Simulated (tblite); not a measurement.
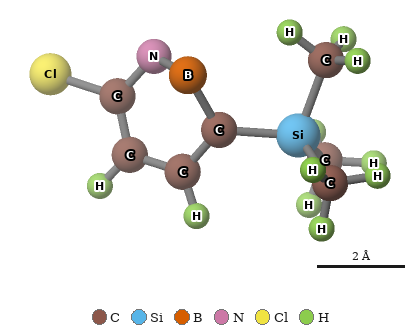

**Figure 1.** The structure as given in the input (ball-and-stick view, seen at a tilt).

## Run report: C₇H₁₁BClNSi, geometry relaxation (part 1 of 2)

C₇H₁₁BClNSi, SMILES C[Si](C)(C)c1bnc(Cl)cc1, computed with GFN2-xTB geometry optimisation, gas phase (tblite 0.8.0).

Input:
```
{"job": {"xc": "GFN2-xTB", "basis": "xTB", "kind": "relax"}, "charge": 0, "multiplicity": 1}
C     -1.353900    -1.341600     1.508200
Si    -0.989700     0.056200     0.301500
C     -1.708300    -0.340900    -1.336500
C     -1.854600     1.571000     0.972400
C      0.836200     0.233900     0.310100
B      1.754800    -0.402600     1.484100
N      2.568600    -1.316500     0.525900
C      3.254500    -0.670200    -0.429200
Cl     4.845500    -1.269200    -0.927000
C      2.768900     0.448200    -1.075300
C      1.514600     0.907700    -0.686300
H     -2.060000    -0.994300     2.295300
H     -0.421300    -1.623200     2.029200
H     -1.696700    -2.262600     0.988800
H     -1.512300     0.449600    -2.111400
H     -2.837200    -0.420300    -1.268700
H     -1.362200    -1.290000    -1.776500
H     -1.401800     1.859700     1.952500
H     -2.910800     1.312600     1.189800
H     -1.824400     2.391100     0.260200
H      3.334800     0.948100    -1.839000
H      1.044900     1.772700    -1.110900
```

The first line tells a small driver script what to run in tblite; the rest is the geometry in Å.

Hardware: 1 CPU thread, shared host.

Launch command:
```bash
OMP_NUM_THREADS=1 python <driver script> task.json out
```

The program's output:
```
step      E/eV     max force
  0    -839.31961    8.260
  1    -840.76874    5.605
  2    -841.25546   10.319
  3    -841.86573    2.546
  4    -842.10652    1.578
  5    -842.25598    1.429
  6    -842.31775    0.921
  7    -842.41135    0.786
  8    -842.44785    0.663
  9    -842.49151    0.546
 10    -842.52794    0.456
 11    -842.56376    0.484
 12    -842.58294    0.613
 13    -842.59972    0.493
 14    -842.61183    0.283
 15    -842.62150    0.276
 16    -842.63082    0.345
 17    -842.64145    0.449
 18    -842.65224    0.369
 19    -842.66082    0.195
 20    -842.66637    0.191
 21    -842.67176    0.311
 22    -842.68098    0.418
 23    -842.69423    0.408
 24    -842.70815    0.245
 25    -842.71937    0.254
 26    -842.72680    0.215
 27    -842.73140    0.166
 28    -842.73559    0.146
 29    -842.73920    0.171
 30    -842.74242    0.208
 31    -842.74615    0.276
 32    -842.75066    0.197
 33    -842.75508    0.137
 34    -842.75852    0.138
 35    -842.76121    0.133
 36    -842.76417    0.164
 37    -842.76846    0.217
 38    -842.77377    0.198
 39    -842.77879    0.176
 40    -842.78280    0.194
 41    -842.78625    0.154
 42    -842.78977    0.176
 43    -842.79410    0.170
 44    -842.79715    0.167
 45    -842.79996    0.180
 46    -842.80336    0.191
 47    -842.80780    0.181
 48    -842.81288    0.227
 49    -842.81748    0.250
 50    -842.82107    0.232
 51    -842.82418    0.168
 52    -842.82705    0.144
 53    -842.82937    0.085
 54    -842.83086    0.074
 55    -842.83189    0.076
 56    -842.83282    0.080
 57    -842.83391    0.087
 58    -842.83499    0.065
 59    -842.83594    0.099
 60    -842.83674    0.076
 61    -842.83758    0.081
 62    -842.83865    0.113
 63    -842.84004    0.111
 64    -842.84152    0.100
 65    -842.84293    0.093
 66    -842.84436    0.091
 67    -842.84591    0.116
 68    -842.84736    0.098
 69    -842.84843    0.074
 70    -842.84924    0.067
 71    -842.85008    0.095
 72    -842.85097    0.104
 73    -842.85160    0.069
 74    -842.85187    0.037
 75    -842.85187    0.037
 76    -842.85197    0.028
 77    -842.85209    0.020
 78    -842.85214    0.019
 79    -842.85222    0.020
 80    -842.85231    0.023
 81    -842.85242    0.033
 82    -842.85259    0.035
 83    -842.85285    0.046
 84    -842.85321    0.048
 85    -842.85364    0.048
 86    -842.85410    0.062
 87    -842.85454    0.056
 88    -842.85500    0.062
 89    -842.85553    0.063
 90    -842.85613    0.056
 91    -842.85673    0.064
 92    -842.85723    0.053
 93    -842.85758    0.043
 94    -842.85783    0.040
 95    -842.85805    0.047
 96    -842.85826    0.038
 97    -842.85847    0.033
 98    -842.85868    0.048
 99    -842.85893    0.058
100    -842.85936    0.047
101    -842.85979    0.047
102    -842.86012    0.043
103    -842.86054    0.055
104    -842.86096    0.057
105    -842.86144    0.051
106    -842.86183    0.047
107    -842.86214    0.053
108    -842.86244    0.053
109    -842.86274    0.035
110    -842.86291    0.031
111    -842.86307    0.027
112    -842.86318    0.021
113    -842.86331    0.025
114    -842.86345    0.029
115    -842.86357    0.027
116    -842.86366    0.019
117    -842.86373    0.019
118    -842.86379    0.026
119    -842.86386    0.025
120    -842.86399    0.022
121    -842.86405    0.025
122    -842.86422    0.027
123    -842.86439    0.040
124    -842.86459    0.045
125    -842.86476    0.035
126    -842.86488    0.041
127    -842.86498    0.027
128    -842.86505    0.025
129    -842.86515    0.019
130    -842.86522    0.019
131    -842.86532    0.023
132    -842.86540    0.018
133    -842.86548    0.019
134    -842.86555    0.019
135    -842.86560    0.014
136    -842.86564    0.014
137    -842.86567    0.014
138    -842.86573    0.014
139    -842.86581    0.020
140    -842.86590    0.020
141    -842.86596    0.017
142    -842.86600    0.012
143    -842.86604    0.016
144    -842.86607    0.014
145    -842.86610    0.011
146    -842.86613    0.012
147    -842.86617    0.016
148    -842.86623    0.019
149    -842.86629    0.018
150    -842.86634    0.013
151    -842.86638    0.012
152    -842.86642    0.013
153    -842.86646    0.012
154    -842.86649    0.010
155    -842.86651    0.007
156    -842.86652    0.012
157    -842.86653    0.008
158    -842.86654    0.004
159    -842.86654    0.003
```

Trajectory as extended XYZ (Å, eV, eV/Å), 12 frames, from step=0 to step=159:
```
22
Properties=species:S:1:pos:R:3:forces:R:3 step=0 energy=-839.31961
C    -1.3539   -1.3416    1.5082    0.0380  -0.7540   0.7330
Si   -0.9897    0.0562    0.3015   -0.3930   0.2330   1.0950
C    -1.7083   -0.3409   -1.3365   -1.5310  -0.1190  -2.5150
C    -1.8546    1.5710    0.9724   -0.6540   0.4160   1.1470
C     0.8362    0.2339    0.3101    0.5750   0.3470   3.3520
B     1.7548   -0.4026    1.4841    0.5450  -2.9230  -7.7060
N     2.5686   -1.3165    0.5259    0.6310   3.3970   2.9910
C     3.2545   -0.6702   -0.4292   -0.2190  -1.0730   1.2300
Cl    4.8455   -1.2692   -0.9270   -0.7200  -0.1960  -0.0040
C     2.7689    0.4482   -1.0753    0.2940   0.7650   0.4150
C     1.5146    0.9077   -0.6863    0.5270  -0.2740   0.2940
H    -2.0600   -0.9943    2.2953    0.3300  -0.6520  -0.6970
H    -0.4213   -1.6232    2.0292   -0.3680   0.0690  -0.1540
H    -1.6967   -2.2626    0.9888   -0.0620   0.7240   0.6250
H    -1.5123    0.4496   -2.1114   -0.1390  -0.7030   0.7360
H    -2.8372   -0.4203   -1.2687    1.2340   0.0800  -0.0560
H    -1.3622   -1.2900   -1.7765   -0.0760   0.4090   0.2590
H    -1.4018    1.8597    1.9525   -0.3890   0.0930  -0.9180
H    -2.9108    1.3126    1.1898    0.5710   0.3840  -0.2170
H    -1.8244    2.3911    0.2602   -0.0670   0.0960   0.3580
H     3.3348    0.9481   -1.8390    0.0610  -0.1270  -0.2010
H     1.0449    1.7727   -1.1109   -0.1900  -0.1920  -0.7650
22
Properties=species:S:1:pos:R:3:forces:R:3 step=14 energy=-842.61183
C    -1.3843   -1.3771    1.5604   -0.0410  -0.0250   0.0480
Si   -1.1157    0.0933    0.3646    0.0870   0.0440   0.0810
C    -1.7550   -0.3330   -1.3809   -0.0710   0.0020  -0.0570
C    -1.9519    1.6689    1.0332   -0.0290   0.0440   0.0460
C     0.7703    0.1776    0.3169    0.0800  -0.0400   0.1150
B     1.6981   -0.7285    0.9960    0.1080  -0.0510  -0.1770
N     2.9220   -1.1385    0.7047   -0.0840   0.0620  -0.0510
C     3.4683   -0.5756   -0.3524    0.0550  -0.0360   0.0400
Cl    4.8784   -1.3091   -1.0066    0.2690   0.0610   0.0080
C     2.8634    0.4954   -0.9910   -0.1600  -0.1920  -0.1320
C     1.5511    0.8270   -0.6467   -0.0620   0.0360   0.0030
H    -2.0978   -1.1401    2.3426   -0.0600  -0.0380  -0.0030
H    -0.4497   -1.6504    2.0471   -0.0170   0.0480  -0.0080
H    -1.7372   -2.2653    1.0452   -0.0670   0.0340  -0.0090
H    -1.5116    0.4354   -2.1095    0.0010   0.0300   0.0560
H    -2.8358   -0.4403   -1.3680   -0.0240  -0.0020  -0.0450
H    -1.3381   -1.2656   -1.7521    0.0240   0.0110   0.0680
H    -1.4982    1.9909    1.9657    0.0230   0.0180   0.0020
H    -3.0042    1.4907    1.2328   -0.0230  -0.0250  -0.0170
H    -1.8943    2.4970    0.3344    0.0480   0.0000  -0.0250
H     3.3168    0.9445   -1.8616    0.0870   0.0500   0.1680
H     1.0952    1.6220   -1.2178   -0.1440  -0.0320  -0.1120
22
Properties=species:S:1:pos:R:3:forces:R:3 step=28 energy=-842.73559
C    -1.4710   -1.3679    1.5995   -0.0040   0.0240  -0.0210
Si   -1.1125    0.1044    0.4319   -0.0880  -0.0220  -0.0720
C    -1.7597   -0.2954   -1.3244    0.0270   0.0100   0.0620
C    -1.9341    1.7134    1.0578    0.0530  -0.0470  -0.0260
C     0.7730    0.0365    0.2648   -0.0430   0.0030  -0.0580
B     1.7241   -0.9025    0.8498   -0.0090  -0.0410   0.0790
N     2.9744   -1.2312    0.5817    0.1200   0.0220   0.0760
C     3.5474   -0.5445   -0.3823    0.0100  -0.0330  -0.0420
Cl    5.1546   -0.9701   -0.8489    0.0190   0.0530   0.0310
C     2.8526    0.4530   -1.0466    0.0000  -0.0030  -0.0210
C     1.5127    0.6920   -0.7279   -0.0630  -0.0690  -0.0700
H    -2.2159   -1.1509    2.3572   -0.0230   0.0340  -0.0130
H    -0.5580   -1.6668    2.1074   -0.0320  -0.0290   0.0510
H    -1.8214   -2.2243    1.0317   -0.0170  -0.0240   0.0370
H    -1.4972    0.4902   -2.0284   -0.0380  -0.0530   0.0020
H    -2.8387   -0.4211   -1.3535    0.0460   0.0160   0.0100
H    -1.3039   -1.2192   -1.6734   -0.0610   0.0460  -0.0680
H    -1.5168    2.0623    1.9977    0.0280  -0.0230  -0.0230
H    -2.9957    1.5356    1.2165    0.0510   0.0180  -0.0030
H    -1.8461    2.5189    0.3337    0.0380  -0.0220   0.0290
H     3.3353    1.0078   -1.8338   -0.0200   0.0080  -0.0190
H     0.9866    1.3992   -1.3535    0.0060   0.1330   0.0600
22
Properties=species:S:1:pos:R:3:forces:R:3 step=43 energy=-842.79410
C    -1.5801   -1.3753    1.6370   -0.0220  -0.0370   0.0020
Si   -1.1092    0.0063    0.4078    0.1080   0.0080  -0.0010
C    -1.8180   -0.2949   -1.3383   -0.0080  -0.0140  -0.0110
C    -1.7968    1.6680    1.0412   -0.0030   0.0310   0.0060
C     0.7747   -0.1050    0.2153    0.0400   0.0250  -0.1060
B     1.7802   -0.9971    0.7876   -0.0340   0.0490   0.0320
N     3.0689   -1.1898    0.5678    0.0230  -0.0220   0.0440
C     3.6092   -0.4572   -0.3813   -0.0900   0.0390   0.0420
Cl    5.2971   -0.6349   -0.6876    0.0000  -0.0150  -0.0750
C     2.8368    0.4533   -1.0878   -0.0130  -0.0110   0.0150
C     1.4831    0.6110   -0.7635    0.0460  -0.0040  -0.0320
H    -2.3653   -1.0631    2.3165   -0.0390   0.0270   0.0100
H    -0.7281   -1.6738    2.2400    0.0190   0.0070   0.0100
H    -1.9363   -2.2594    1.1202   -0.0040  -0.0510  -0.0250
H    -1.5693    0.5271   -2.0022    0.0010   0.0130  -0.0240
H    -2.8983   -0.3906   -1.3333   -0.0420  -0.0080   0.0280
H    -1.4070   -1.1991   -1.7752   -0.0030  -0.0400  -0.0260
H    -1.3599    1.9753    1.9853    0.0500  -0.0200   0.0170
H    -2.8681    1.5723    1.1948   -0.0160   0.0300   0.0120
H    -1.6455    2.4729    0.3297    0.0480   0.0150  -0.0190
H     3.2842    1.0066   -1.9002   -0.0720   0.0840   0.1290
H     0.9373    1.3667   -1.3167    0.0130  -0.1030  -0.0270
22
Properties=species:S:1:pos:R:3:forces:R:3 step=57 energy=-842.83391
C    -1.6767   -1.3911    1.6433    0.0000   0.0100   0.0030
Si   -1.1046   -0.0876    0.3659   -0.0490  -0.0260   0.0530
C    -1.8927   -0.3202   -1.3581   -0.0170  -0.0140  -0.0140
C    -1.6294    1.6280    1.0220    0.0180   0.0060   0.0030
C     0.7744   -0.2150    0.1701   -0.0160   0.0030   0.0000
B     1.8255   -1.0108    0.7976    0.0650   0.0060  -0.0580
N     3.1308   -1.1175    0.6013   -0.0650   0.0070   0.0300
C     3.6366   -0.3479   -0.3371    0.0230  -0.0150   0.0320
Cl    5.3297   -0.4457   -0.6637   -0.0100   0.0060   0.0200
C     2.8246    0.5159   -1.0544    0.0300  -0.0400   0.0110
C     1.4541    0.5462   -0.7916    0.0070   0.0220   0.0000
H    -2.5033   -1.0055    2.2357    0.0260  -0.0490  -0.0440
H    -0.8759   -1.6451    2.3339   -0.0270   0.0080  -0.0430
H    -2.0129   -2.3130    1.1773    0.0370   0.0360  -0.0110
H    -1.6628    0.5237   -2.0020   -0.0050   0.0090  -0.0050
H    -2.9739   -0.3897   -1.2920   -0.0210  -0.0070   0.0100
H    -1.5357   -1.2134   -1.8614    0.0160  -0.0350   0.0390
H    -1.1501    1.8575    1.9685    0.0160   0.0170   0.0090
H    -2.7037    1.6576    1.1845    0.0190   0.0100  -0.0090
H    -1.3841    2.4242    0.3261    0.0270   0.0080   0.0010
H     3.2555    1.1497   -1.8117   -0.0360  -0.0070  -0.0200
H     0.8643    1.2191   -1.3971   -0.0410   0.0450  -0.0070
```

Time and hardware: the GFN2-xTB geometry optimisation behind this (22 atoms in its input) took 2.1 s (wall time) on one thread of Intel Xeon Platinum 8581C. The machine was shared with other jobs.
